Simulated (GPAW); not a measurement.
# FeNi₃: crystal density minus free atoms

FeNi₃ in the cubic space group Pm3̄m; a = 3.554 Å. Plotted is the density by PBE in GPAW (a 450 eV cutoff and 7 × 7 × 7 k-points) minus the superposed densities of free spherical atoms, in a plane that holds the shortest Ni–Ni distance. The cell and the atoms were relaxed with PBE first. The run is spin-polarised and started ferromagnetic. Orange marks more electrons than in the free atoms, purple fewer; grey discs hide the 0.65 Å about each nucleus in or near the plane.

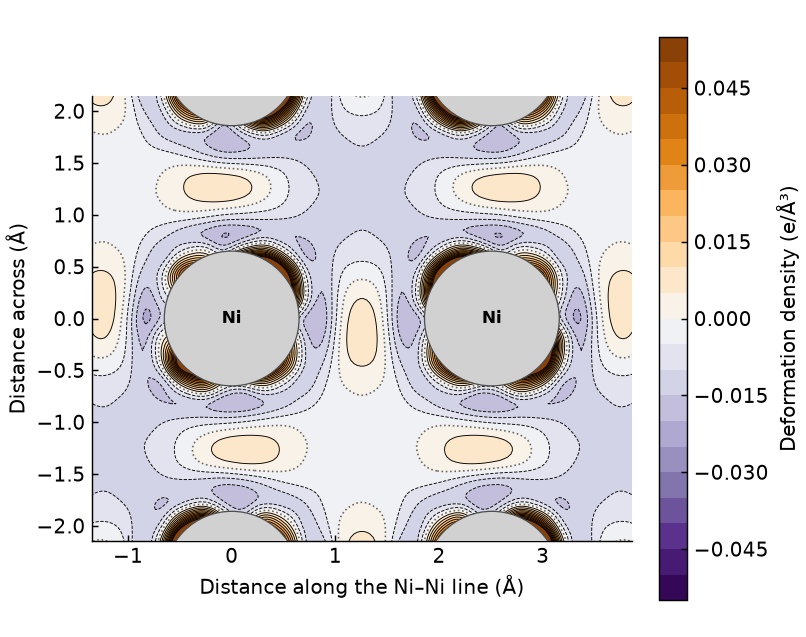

The two atoms are 2.51 Å apart, and the deformation density between them is highest about halfway, at 0.011 e/Å³. There is no strong ridge between the nuclei, as is usual for metals, whose bonding electrons are spread over the whole crystal. Summed over the region nearest to each atom, the charges are Ni −0.03 e and Fe +0.10 e (positive: electrons lost). In the whole cell, more than half an ångström from the nuclei, the deformation density runs from −0.110 to 0.243 e/Å³.

Unless a measurement is named, the values are calculated.

The run (GPAW, SCF and density, PBE, spin-polarised, FeNi3, 4 atoms, k-mesh 7×7×7, cutoff 450 eV) took 30 s on 4 MPI ranks of Arm Neoverse N1, shared host.
